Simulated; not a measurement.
# Pt wire along [111], 6 atoms a period: bands by functional and under strain

Wanted: the relaxed geometry and the bands of the Pt wire along [111], 6 atoms a period.

Calculated with an electronic-structure code; DFT PBE, plane waves, PAW; relaxation of a wire's period, in the first sound run; inputs show where later runs differ.

### 1. The structure

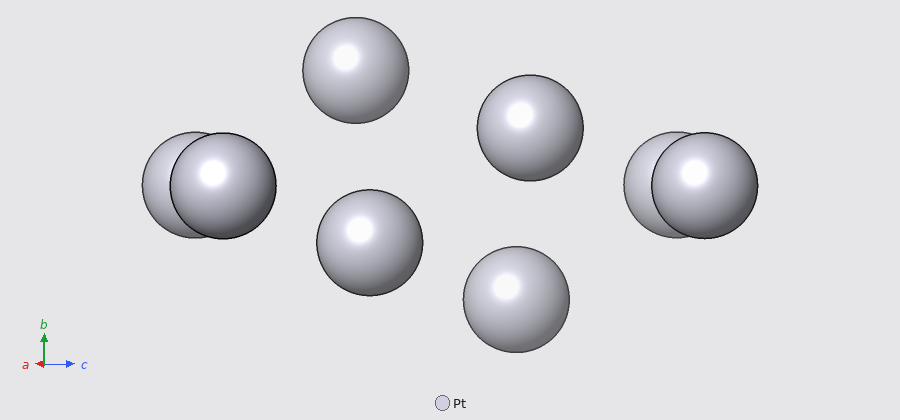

Start, viewed from the side, with the c axis across the page; platinum light grey. Some periodic images of atoms are drawn too.

The cell holds 6 atoms: 6 Pt. Its edges and angles: a = 9.607 Å, b = 10.041 Å, c = 6.876 Å, α = 90.0°, β = 90.0°, γ = 90.0°. Vacuum lies along a and b. The structure's axis is c.

### 2. The relaxed wire

Band widths follow the bond lengths, so the wire is relaxed first. The atoms and the third cell vector are free; the box across stays fixed as vacuum. Moments are seeded so that a magnetic state can form if it lies lower. A Fermi-Dirac smearing is set since the result may be a metal. The pressure printed is a third of the stress's trace over the whole box, vacuum included; only the stress along the axis is relaxed.

Input file input.yaml:

```yaml
crystal:
  lattice:
    - [9.607, 0.0, 0.0]
    - [0.0, 10.041, 0.0]
    - [0.0, 0.0, 6.876241706]
  atoms:
    - { symbol: Pt, position: [0.353908608, 0.500024471, 0.0], spin: 0.48 }
    - { symbol: Pt, position: [0.646113659, 0.500024471, 0.0], spin: 0.48 }
    - { symbol: Pt, position: [0.500011134, 0.419318082, 0.333333333], spin: 0.48 }
    - { symbol: Pt, position: [0.646113659, 0.66143725, 0.333333333], spin: 0.48 }
    - { symbol: Pt, position: [0.500011134, 0.58073086, 0.666666667], spin: 0.48 }
    - { symbol: Pt, position: [0.646113659, 0.338611692, 0.666666667], spin: 0.48 }
magnetization:
  spin_polarized: true
kpoints:
  mp_grid: { grid: [1, 1, 12] }
scf:
  occupations: { method: fermi_dirac, width: 0.05 }
hamiltonian:
  xc: pbe
relax:
  cell: { fix: [a, b, alpha, beta, gamma] }
  max_steps: 60
```

Run with:

```
$ dft run input.yaml --threads 8 --pin off --max-ram 16384MiB --backend cpu --events-out ev --progress --plain --runs-dir out
```

Numbers of over 12 decimals in the logs are rounded to 6 here.

The program printed:

```text
Engine: dft, x86_64-unknown-linux-gnu
Pseudopotentials: kind: paw
Pseudopotential: Pt, paw, valence charge 18, recommended cutoff 420 eV (normal), Pt.paw
Functional definition: PBE
  parameter kappa = 0.804
  parameter beta = 0.066725
  exchange = pbe_x(kappa = kappa, mu = beta*pi^2/3)
  correlation = pbe_c(beta = beta)
Crystal: 6 atoms, lattice volume = 663.309 Å³
Basis set: ecut = 420 eV, 12927 PW (Γ), exchange–correlation on 144×144×96 points (8 copies of the dense FFT grid, shifted against one another)
Bands: 67, of which v1, the nominal top of the filled ones, is band 54 counted from 1 (53 counted from 0)
Symmetry: 2 space group operations
Space group: P2 (ITA 3), of the structure as read, at distance tolerance 8.7e-5 Å
Magnetic group: BNS 3.1 (UNI 8), of the structure as read, at distance tolerance 8.7e-5 Å
k-points: 7 of 12
Non-local potential: Pt, projectors of the file, l = 0: 3, l = 1: 2, l = 2: 2, l = 3: 1
PAW form: soft (Blöchl's): semilocal exchange-correlation on the pseudo side does not see the compensation charge
PAW one-centre angular grid: Pt, 590 points (default); XC on 64 Gauss nodes
Initial density: superposition of atomic densities (neutral atoms: chi_scale 0, normalization atom)
Starting moments: Σ|m| = 2.88 μB on 6 of 6 sites
Initial wavefunctions: pseudopotential atomic-orbital guess
Functional: x = pbe(κ = 0.804, μ = 0.219515), c = pbe(β = 0.066725)
SCF iter   1: F=—  HF=-75124.910644 eV  |F-HF|=—  |Δ(HF+E_count)|=         —  Δρ=1.62e-2 (↑1.04e-2 ↓1.62e-2)  dr2=5.34e0  dr2_m=1.01e-1  M=2.547 μB ∫|m|=2.595 μB  β_m=0.30  ethr=3.10e-3  ⟨swp⟩=6.9  Hψ=3740  notcnv=0  defer=4
Mixer restart at iter 1: flushing history
preconditioner: auto → LDOS  [metal: Δε(μ)=0.025 eV  Ē_g=4.741 eV  σ=0.050 eV  W_gap=0.12  n_scr=84 (ndim 8)  ℏωp=11.2 eV  f_vac=0.684  D(μ)=11.51/eV (n_scr^D=62)]
spin=Collinear: LDOS preconditioning applied to the charge; magnetization (m = ρ↑ − ρ↓) channel mixes plain (no charge-response kernel on spin).
SCF iter   2: F=—  HF=-75124.134978 eV  |F-HF|=—  |Δ(HF+E_count)|=   7.76e-1  Δρ=9.80e-3 (↑5.18e-3 ↓9.80e-3)  dr2=1.14e0  dr2_m=6.12e-2  M=2.660 μB ∫|m|=2.717 μB  β_m=0.42  ethr=3.10e-3  ⟨swp⟩=2.3  Hψ=1649  notcnv=0  defer=40
SCF iter   3: F=—  HF=-75124.257382 eV  |F-HF|=—  |Δ(HF+E_count)|=   1.22e-1  Δρ=3.63e-3 (↑2.47e-3 ↓3.63e-3)  dr2=6.70e-2  dr2_m=2.42e-2  M=2.813 μB ∫|m|=2.905 μB  β_m=0.55  ethr=1.05e-3  ⟨swp⟩=2.0  Hψ=1491  notcnv=0  defer=40
SCF iter   4: F=—  HF=-75124.354850 eV  |F-HF|=—  |Δ(HF+E_count)|=         —  Δρ=1.92e-3 (↑1.62e-3 ↓1.92e-3)  dr2=5.68e-3  dr2_m=1.66e-2  M=3.130 μB ∫|m|=3.277 μB  β_m=0.55  ethr=6.20e-5  ⟨swp⟩=2.0  Hψ=1574  notcnv=0  defer=40
SCF iter   5: F=—  HF=-75124.368967 eV  |F-HF|=—  |Δ(HF+E_count)|=   1.41e-2  Δρ=1.10e-3 (↑1.07e-3 ↓1.10e-3)  dr2=8.74e-4  dr2_m=6.58e-3  M=3.207 μB ∫|m|=3.383 μB  β_m=0.78  ethr=5.26e-6  ⟨swp⟩=2.0  Hψ=1569  notcnv=0  defer=40
SCF iter   6: F=—  HF=-75124.376164 eV  |F-HF|=—  |Δ(HF+E_count)|=   7.20e-3  Δρ=3.11e-4 (↑2.63e-4 ↓3.11e-4)  dr2=3.90e-4  dr2_m=3.79e-4  M=3.331 μB ∫|m|=3.553 μB  β_m=0.89  ethr=8.09e-7  ⟨swp⟩=3.0  Hψ=2143  notcnv=0  defer=40
SCF iter   7: F=—  HF=-75124.376694 eV  |F-HF|=—  |Δ(HF+E_count)|=   5.31e-4  Δρ=8.46e-5 (↑6.07e-5 ↓8.46e-5)  dr2=6.55e-5  dr2_m=1.56e-5  M=3.358 μB ∫|m|=3.594 μB  β_m=0.90  ethr=3.61e-7  ⟨swp⟩=2.0  Hψ=1615  notcnv=0  defer=40
SCF iter   8: F=—  HF=-75124.376709 eV  |F-HF|=—  |Δ(HF+E_count)|=   1.49e-5  Δρ=3.79e-5 (↑2.42e-5 ↓3.79e-5)  dr2=2.07e-5  dr2_m=2.71e-6  M=3.362 μB ∫|m|=3.599 μB  β_m=0.85  ethr=6.07e-8  ⟨swp⟩=2.0  Hψ=1601  notcnv=0  defer=40
SCF iter   9: F=—  HF=-75124.376707 eV  |F-HF|=—  |Δ(HF+E_count)|=   1.96e-6  Δρ=1.05e-5 (↑9.78e-6 ↓1.05e-5)  dr2=1.70e-6  dr2_m=3.65e-7  M=3.362 μB ∫|m|=3.600 μB  β_m=0.83  ethr=1.92e-8  ⟨swp⟩=2.0  Hψ=1363  notcnv=0  defer=40
SCF iter  10: F=—  HF=-75124.376707 eV  |F-HF|=—  |Δ(HF+E_count)|=   1.86e-7  Δρ=6.23e-6 (↑5.09e-6 ↓6.23e-6)  dr2=4.50e-7  dr2_m=1.43e-7  M=3.361 μB ∫|m|=3.599 μB  β_m=0.83  ethr=1.58e-9  ⟨swp⟩=2.6  Hψ=1714  notcnv=0  defer=40
SCF iter  11: F=—  HF=-75124.376707 eV  |F-HF|=—  |Δ(HF+E_count)|=   8.13e-8  Δρ=4.91e-6 (↑1.91e-6 ↓4.91e-6)  dr2=1.15e-7  dr2_m=5.15e-8  M=3.361 μB ∫|m|=3.599 μB  β_m=0.81  ethr=4.17e-10  ⟨swp⟩=2.0  Hψ=1367  notcnv=0  defer=40
SCF iter  12: F=—  HF=-75124.376708 eV  |F-HF|=—  |Δ(HF+E_count)|=   5.34e-8  Δρ=2.25e-6 (↑1.04e-6 ↓2.25e-6)  dr2=3.06e-8  dr2_m=1.16e-8  M=3.361 μB ∫|m|=3.599 μB  β_m=0.80  ethr=1.07e-10  ⟨swp⟩=2.0  Hψ=1443  notcnv=0  defer=40
SCF iter  13: F=-75124.376708 eV  HF=-75124.376708 eV  |F-HF|=6.27e-9  |Δ(HF+E_count)|=   1.64e-8  Δρ=6.66e-7 (↑6.16e-7 ↓6.66e-7)  dr2=9.53e-9  dr2_m=1.02e-9  M=3.360 μB ∫|m|=3.599 μB  ethr=2.84e-11  ⟨swp⟩=2.0  Hψ=2966  notcnv=0
SCF 1 converged in 13 iterations: F = -75124.376708 eV  dr2 = 9.53e-9
  greatest PAW one-centre occupation: 1.000 electrons in one spin orbital (limit 2), on the Pt atom at site 4 (counted from 0), in its partial waves of l = 0
relax step   1: F+E_penalty+E_count = -75124.37670752 eV  Δ(F+E_penalty+E_count) = +0.000e0 eV  max|allowed force component| = 2.475e0 eV/Å  Δτ_max = 0.0000 Å  P = -3.274 GPa  Ω = 663.309 Å³  fix = [a, b, alpha, beta, gamma]  reactions: a -2.476, b -2.486 GPa; alpha +0.000 GPa/rad  (13 SCF iters, dr2 threshold 1.00e-7 eV, accepted)
Crystal: 6 atoms, lattice volume = 644.479 Å³
Basis set: ecut = 420 eV, 12591 PW (Γ), exchange–correlation on 144×144×96 points (8 copies of the dense FFT grid, shifted against one another)
Initial density: handed on by an earlier stage of this run
Starting moments: Σ|m| = 2.88 μB on 6 of 6 sites; this step starts from the density that it was given
Initial wavefunctions: those handed on with the density
iter 1 solved again at ethr=5.31e-4 eV; its pass at ethr=3.10e-3 eV (dr2=5.73e-1 eV) is discarded
SCF iter   1: F=—  HF=-75126.132760 eV  |F-HF|=—  |Δ(HF+E_count)|=         —  Δρ=1.14e-2 (↑9.42e-3 ↓1.14e-2)  dr2=5.78e-1  dr2_m=3.06e-1  M=1.718 μB ∫|m|=1.956 μB  β_m=0.30  ethr=5.31e-4  ⟨swp⟩=2.3  Hψ=4533  notcnv=0
preconditioner: auto → LDOS  [metal: Δε(μ)=0.013 eV  Ē_g=5.320 eV  σ=0.050 eV  W_gap=0.06  n_scr=84 (ndim 8)  ℏωp=11.3 eV  f_vac=0.713  D(μ)=12.85/eV (n_scr^D=70)]
spin=Collinear: LDOS preconditioning applied to the charge; magnetization (m = ρ↑ − ρ↓) channel mixes plain (no charge-response kernel on spin).
SCF iter   2: F=—  HF=-75126.079260 eV  |F-HF|=—  |Δ(HF+E_count)|=   5.35e-2  Δρ=7.85e-3 (↑6.23e-3 ↓7.85e-3)  dr2=2.24e-1  dr2_m=1.48e-1  M=1.754 μB ∫|m|=1.977 μB  β_m=0.56  ethr=5.31e-4  ⟨swp⟩=2.1  Hψ=1093  notcnv=0
[...]
relax step   4: F+E_penalty+E_count = -75126.47037370 eV  Δ(F+E_penalty+E_count) = -2.297e-2 eV  max|allowed force component| = 4.416e-2 eV/Å  Δτ_max = 0.0316 Å  P = +0.118 GPa  Ω = 607.995 Å³  energy of the carried Pulay correction = +3.357e-3 eV  fix = [a, b, alpha, beta, gamma]  reactions: a +0.041, b +0.027 GPa; alpha -0.002 GPa/rad  (8 SCF iters, dr2 threshold 6.00e-7 eV, accepted)
[...]
relax step   5: F+E_penalty+E_count = -75126.47303292 eV  Δ(F+E_penalty+E_count) = -2.659e-3 eV  max|allowed force component| = 2.741e-2 eV/Å  Δτ_max = 0.0031 Å  P = -0.010 GPa  Ω = 611.410 Å³  energy of the carried Pulay correction = +3.141e-3 eV  fix = [a, b, alpha, beta, gamma]  reactions: a -0.001, b -0.014 GPa; alpha -0.003 GPa/rad  (8 SCF iters, dr2 threshold 2.06e-7 eV, accepted)
[...]
relax step   6: F+E_penalty+E_count = -75126.47311549 eV  Δ(F+E_penalty+E_count) = -8.257e-5 eV  max|allowed force component| = 5.581e-3 eV/Å  Δτ_max = 0.0031 Å  P = +0.009 GPa  Ω = 611.418 Å³  energy of the carried Pulay correction = +3.141e-3 eV  fix = [a, b, alpha, beta, gamma]  reactions: a +0.019, b +0.007 GPa; alpha -0.003 GPa/rad  (7 SCF iters, dr2 threshold 4.69e-8 eV, accepted)
Basis set: ecut = 420 eV, 11985 PW (Γ), exchange–correlation on 144×144×90 points (8 copies of the dense FFT grid, shifted against one another)
Initial wavefunctions: pseudopotential atomic-orbital guess (no wavefunctions were taken with the density)
iter 1 solved again at ethr=1.31e-6 eV; its pass at ethr=3.10e-3 eV (dr2=1.41e-3 eV) is discarded
SCF iter   1: F=—  HF=-75126.467784 eV  |F-HF|=—  |Δ(HF+E_count)|=         —  Δρ=7.28e-5 (↑7.28e-5 ↓7.17e-5)  dr2=3.52e-5  dr2_m=1.24e-6  M=2.749 μB ∫|m|=2.879 μB  β_m=0.65  ethr=1.31e-6  ⟨swp⟩=3.4  Hψ=6349  notcnv=0
preconditioner: auto → LDOS  [metal: Δε(μ)=0.009 eV  Ē_g=5.379 eV  σ=0.050 eV  W_gap=0.05  n_scr=34 (ndim 8)  ℏωp=11.6 eV  f_vac=0.700  D(μ)=12.74/eV (n_scr^D=68)]
spin=Collinear: LDOS preconditioning applied to the charge; magnetization (m = ρ↑ − ρ↓) channel mixes plain (no charge-response kernel on spin).
SCF iter   2: F=—  HF=-75126.468009 eV  |F-HF|=—  |Δ(HF+E_count)|=   2.26e-4  Δρ=2.44e-5 (↑2.44e-5 ↓2.17e-5)  dr2=2.41e-6  dr2_m=7.87e-8  M=2.750 μB ∫|m|=2.880 μB  β_m=0.52  ethr=3.26e-8  ⟨swp⟩=2.7  Hψ=1796  notcnv=0
SCF iter   3: F=—  HF=-75126.468013 eV  |F-HF|=—  |Δ(HF+E_count)|=   3.83e-6  Δρ=9.90e-6 (↑9.90e-6 ↓9.12e-6)  dr2=6.82e-7  dr2_m=3.26e-8  M=2.751 μB ∫|m|=2.880 μB  β_m=0.59  ethr=2.23e-9  ⟨swp⟩=2.0  Hψ=1366  notcnv=0
SCF iter   4: F=—  HF=-75126.468014 eV  |F-HF|=—  |Δ(HF+E_count)|=   9.16e-7  Δρ=4.45e-6 (↑4.45e-6 ↓3.65e-6)  dr2=1.37e-7  dr2_m=4.96e-8  M=2.751 μB ∫|m|=2.881 μB  β_m=0.77  ethr=6.32e-10  ⟨swp⟩=2.1  Hψ=1256  notcnv=0
SCF iter   5: F=—  HF=-75126.468014 eV  |F-HF|=—  |Δ(HF+E_count)|=   1.13e-7  Δρ=2.60e-6 (↑2.60e-6 ↓2.30e-6)  dr2=6.04e-8  dr2_m=2.45e-8  M=2.752 μB ∫|m|=2.882 μB  β_m=0.89  ethr=1.27e-10  ⟨swp⟩=2.0  Hψ=1369  notcnv=0
SCF iter   6: F=—  HF=-75126.468014 eV  |F-HF|=—  |Δ(HF+E_count)|=   3.59e-8  Δρ=1.19e-6 (↑1.19e-6 ↓1.17e-6)  dr2=1.29e-8  dr2_m=5.66e-9  M=2.753 μB ∫|m|=2.882 μB  β_m=0.94  ethr=5.60e-11  ⟨swp⟩=2.0  Hψ=1474  notcnv=0
SCF iter   7: F=—  HF=-75126.468014 eV  |F-HF|=—  |Δ(HF+E_count)|=   1.83e-9  Δρ=4.89e-7 (↑3.63e-7 ↓4.89e-7)  dr2=1.54e-9  dr2_m=7.05e-10  M=2.753 μB ∫|m|=2.883 μB  β_m=0.97  ethr=1.20e-11  ⟨swp⟩=2.1  Hψ=1462  notcnv=0
SCF iter   8: F=—  HF=-75126.468014 eV  |F-HF|=—  |Δ(HF+E_count)|=  7.71e-10  Δρ=1.18e-7 (↑1.07e-7 ↓1.18e-7)  dr2=3.62e-10  dr2_m=2.93e-11  M=2.753 μB ∫|m|=2.883 μB  β_m=0.90  ethr=1.43e-12  ⟨swp⟩=2.6  Hψ=1893  notcnv=0
SCF iter   9: F=—  HF=-75126.468014 eV  |F-HF|=—  |Δ(HF+E_count)|=  2.91e-11  Δρ=6.56e-8 (↑6.56e-8 ↓5.61e-8)  dr2=1.46e-10  dr2_m=6.70e-12  M=2.753 μB ∫|m|=2.883 μB  β_m=0.77  ethr=1.00e-12  ⟨swp⟩=2.0  Hψ=1364  notcnv=0
SCF iter  10: F=-75126.468014 eV  HF=-75126.468014 eV  |F-HF|=5.82e-11  |Δ(HF+E_count)|=    0.00e0  Δρ=2.27e-8 (↑2.27e-8 ↓1.76e-8)  dr2=1.66e-11  dr2_m=6.48e-13  M=2.753 μB ∫|m|=2.883 μB  ethr=1.00e-12  ⟨swp⟩=3.0  Hψ=3075  notcnv=0
SCF 7 converged in 10 iterations: F = -75126.468014 eV  dr2 = 1.66e-11
relax step   7: F+E_penalty+E_count = -75126.46801439 eV  Δ(F+E_penalty+E_count) = +5.101e-3 eV  max|allowed force component| = 4.970e-3 eV/Å  Δτ_max = 0.0000 Å  P = +0.013 GPa  Ω = 611.418 Å³  fix = [a, b, alpha, beta, gamma]  reactions: a +0.023, b +0.010 GPa; alpha -0.003 GPa/rad  stress off target by 6.58e-3 GPa on what of the cell is left free  SCF on the basis re-selected at this cell (its energy is not comparable with the rows above)  (10 SCF iters)
basis re-selected at this cell: Δ(F+E_penalty+E_count) = +5.101e-3 eV, ΔP = +0.004 GPa vs the last step (what re-selecting the basis moved, of the pressure what is left beyond the Pulay correction that the steps carried, after the strain that the cell walked since its last selection, with what the two solves' SCF thresholds leave and, on support functions, any second-order correction that the steps lacked; it is no measure of the basis error at this ecutwfc). The dense FFT grid was sized anew with the basis: this SCF ran on 72×72×45 points, the steps before it on 72×72×48, so part of this shift can come from that change (see relax.cell in the input reference). [rest of the remark cut]
SCF converged after 10 iterations
Magnetization: 2.7529 μB (55.3764 up, 52.6236 down)
Absolute magnetization: 2.8834 μB (∫|ρ↑−ρ↓|, with the PAW one-centre terms)
Spin contamination: 0.0553 ħ² per cell (⟨S²⟩ above its minimum at these occupations)
Per-site moments (μB) at R_I (Å): [(0.389986, 1.051293), (0.332385, 1.051293), (0.347960, 1.053329), (0.402329, 1.053329), (0.347960, 1.053329), (0.402329, 1.053329)]
Free energy (F): -75126.468014 eV
Harris-Foulkes:  -75126.468014 eV  (|F-HF|=5.82e-11)
Internal energy: -75126.366088 eV  (E = F + TS)
E sigma→0 (E₀):  -75126.417051 eV
Entropy (-TS):   -0.101926 eV (-16.988 meV/atom)
Fermi energy:    -0.931698 eV
--- Per-component energies (eV) ---
  E_band       = -3272.857173
  E_kinetic    = 3825.482586
  E_local      = -42443.187718  (includes V_loc(G=0)·N_el)
  E_nonlocal   = 1211.122947
  E_hartree    = 18837.360332
  E_xc         = -1558.074181
  E_vxc        = -1798.524249  (∫ρ·V_xc dr)
  E_paw        = -56730.362540  (= ΣΔE_a)
  E_vpaw       = -1742.473086  (= ΣTr[D̂ρ^β])
  E_aug_tail   = 0.001235  (compensation charges beyond the density's cutoff)
  E_ewald      = 1731.291250
  E_smearing   = -0.101926  (= −TS)
  E_closure    = 0.000000  (closes the sum)
  Σ components = -75126.468014   (vs F -75126.468014, Δ=0.00e0)
--- Forces (eV/Å), atoms counted from 1 ---
  atom   1  Pt    -0.00266915    -0.00000000    -0.00000000
  atom   2  Pt    -0.00497223    -0.00000000    -0.00000000
  atom   3  Pt     0.00291548    -0.00029878     0.00097720
  atom   4  Pt     0.00089789     0.00485767     0.00079637
  atom   5  Pt     0.00291548     0.00029878    -0.00097720
  atom   6  Pt     0.00089789    -0.00485767    -0.00079637
  max |Σ_I F_I| component: 1.46e-5 eV/Å
--- Stress (GPa, compression-positive) ---
        0.022645      -0.000000       0.000000
       -0.000000       0.010370       0.003351
        0.000000       0.003351       0.006579
  P = ⅓ Tr σ = 0.0132 GPa (0.132 kbar)
--- Relaxed structure (6 steps of the walk, 6 accepted, 1 SCFs on fresh bases) ---
  F+E_penalty+E_count = -75126.46801439 eV   max|allowed force component| = 4.970e-3 eV/Å   (the final SCF, on the basis selected at the relaxed cell)
  cell:  # Å, volume = 611.4177 Å³
    - [9.607, 0, 0]
    - [0, 10.041, 0]
    - [0, 0, 6.338306]
  atoms:
    - { symbol: Pt, position: [0.370413, 0.500024471, 0] }
    - { symbol: Pt, position: [0.635697, 0.500024471, 0] }
    - { symbol: Pt, position: [0.505217, 0.427635, 0.333513] }
    - { symbol: Pt, position: [0.637863, 0.648013, 0.333004] }
    - { symbol: Pt, position: [0.505217, 0.572414, 0.666487] }
    - { symbol: Pt, position: [0.637863, 0.352036, 0.666996] }
```

Run time: 31 s. Hardware: 8 threads of AMD EPYC 9R45, shared host; peak memory 2 GiB; 2.7 min of CPU time.

The steps of the relaxation:

```tsv
step	energy less that of the first step (eV)	largest force component (eV/Å)	pressure (GPa)	volume (Å³)
1	0.0000	2.4745	-3.27	663.31
2	-1.7298	1.3021	0.11	644.48
3	-2.0707	0.5213	-0.38	612.14
4	-2.0937	0.0442	0.12	608.00
5	-2.0963	0.0274	-0.01	611.41
6	-2.0964	0.0056	0.01	611.42
7*	-2.0913	0.0050	0.01	611.42
```

Relaxation steps marked * repeat the geometry before them on a plane-wave basis chosen anew for their cell, so energy and pressure can jump there.

Forces are held to the 2 operations that the run works with; a distortion that breaks them can't arise in this run.

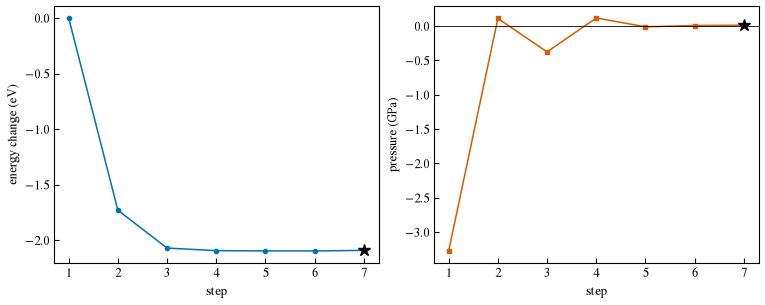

Energy and pressure along the relaxation. Stars mark steps on a basis chosen anew.

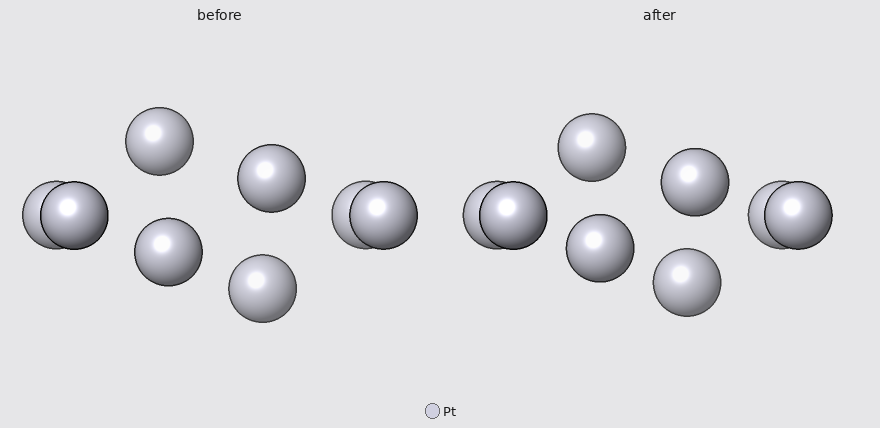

The structure before and after the relaxation, drawn at the same scale.

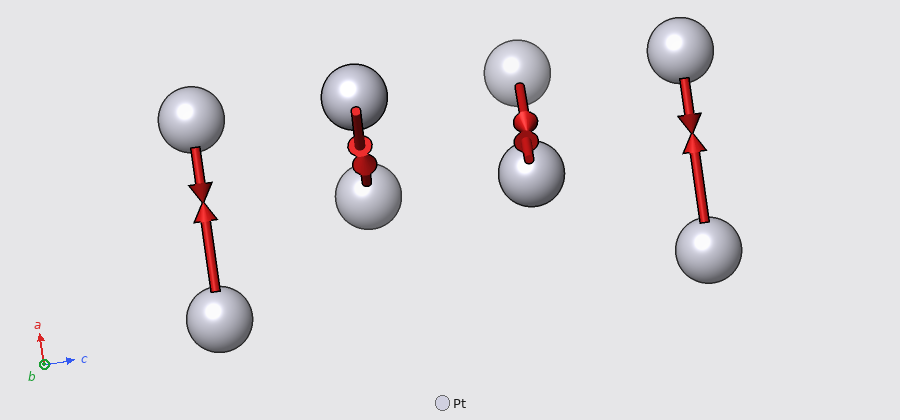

Displacements in the relaxation, exaggerated, measured against the changing cell; the longest in the cell stands for 0.16 Å. Some periodic images of atoms are drawn too.

```tsv
cell as run	before	after	change
c (Å)	6.876	6.338	-7.8 %
```

The atoms that moved most (Å, along periodic axes as changes of fractional coordinates times the final cell, across vacuum about the mean position):

```tsv
atom	dx	dy	dz	length
Pt1	0.159	0.000	0.000	0.159
Pt6	-0.079	0.135	0.002	0.156
Pt4	-0.079	-0.135	-0.002	0.156
Pt2	-0.100	0.000	0.000	0.100
Pt5	0.050	-0.084	-0.001	0.097
Pt3	0.050	0.084	0.001	0.097
```

Final coordinates:

```xyz
6
Lattice="9.6070 0.0000 0.0000 0.0000 10.0410 0.0000 0.0000 0.0000 6.3383" Properties=species:S:1:pos:R:3
Pt    3.5586    5.0207    0.0000
Pt    6.1071    5.0207    0.0000
Pt    4.8536    4.2939    2.1139
Pt    6.1280    6.5067    2.1107
Pt    4.8536    5.7476    4.2244
Pt    6.1280    3.5348    4.2276
```

Numbers from this step:

```
energy at zero smearing    : -75126.4171 eV
total moment               : 2.753 μB
absolute moment            : 2.883 μB
cell length along the wire : 6.338 Å
```

(Continued in part 2 of 4.)

[Logs are printed without paths, hosts, clocks, repeated set-up lines and the standing remarks that a program may print on its own settings, such as how far it seeks lower states.]

[Hosts, paths, dates, database ids (printed as entryN), source tags and the programs' standing remarks are cut or masked in the printed files.]
